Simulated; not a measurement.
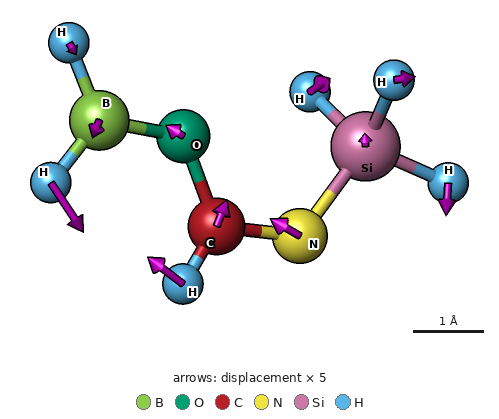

A relaxation of CH6BNOSi (coarse preliminary run). The starting structure is drawn; purple arrows show the displacements, 5 times their true length. The two geometries are superimposed by the best rigid fit.

Style: ball-and-stick. Shown at a tilt.

The start comes from a force field.

These are results of an electronic-structure code, RKS PBE-D4/def2-SVP, not measurements.

The input:
```yaml
crystal:
  periodic: [false, false, false]
  atoms:
    - {symbol: B, position_ang: [-2.025700, 0.695300, 1.019700]}
    - {symbol: O, position_ang: [-0.756400, 0.345500, 0.451700]}
    - {symbol: C, position_ang: [-0.667600, -0.593800, -0.583700]}
    - {symbol: N, position_ang: [0.599300, -0.916100, -1.047400]}
    - {symbol: Si, position_ang: [2.078200, -0.241000, -0.478900]}
    - {symbol: H, position_ang: [-3.070700, 0.273200, 0.592000]}
    - {symbol: H, position_ang: [-2.105100, 1.544600, 1.876500]}
    - {symbol: H, position_ang: [-1.480500, -1.049100, -0.989700]}
    - {symbol: H, position_ang: [2.241300, -0.510800, 1.012800]}
    - {symbol: H, position_ang: [3.193300, -0.827600, -1.189300]}
    - {symbol: H, position_ang: [2.059300, 1.223000, -0.643200]}
basis:
  gaussian: {orbitals: def2-SVP}
hamiltonian: {xc: pbe, dispersion: d4}
relax: {f_tol: 0.03, max_steps: 200}
```

Launched with:
```bash
dft run in.yaml --threads 4 --pin off --events-out ev --progress --plain --max-ram 10444MiB
```

Question: Atoms of which element are displaced furthest, and by how much?

Answer: Hydrogen: up to 0.18 Å, against 0.11 Å for nitrogen.

Question: What did the optimiser do to the structure, and how much energy did it gain?

Answer: After 6 accepted moves (7 points after the start) the energy has fallen by 0.905 eV. Largest force component: 9.7 eV/Å at the start, 0.023 eV/Å at the end. The line search rejected the trial step at point 6 of the run, counted from 0. The largest move after the best rigid fit is that of H6, 0.18 Å. By element the largest moves are H 0.18 Å, N 0.11 Å, C 0.09 Å, O 0.07 Å, B 0.06 Å, Si 0.04 Å. Among the contacts that change: C3–N4 1.387 → 1.257 Å, C3–H8 1.016 → 1.114 Å, B1–O2 1.434 → 1.368 Å, N4–Si5 1.722 → 1.775 Å. Among the angles between lasting bonds that change: O2–C3–H8 123.0° → 112.1°, H6–B1–H7 116.1° → 124.1°, O2–C3–N4 117.4° → 123.7°. The run took 9 s on 4 threads of Arm Neoverse V2, on a shared host.
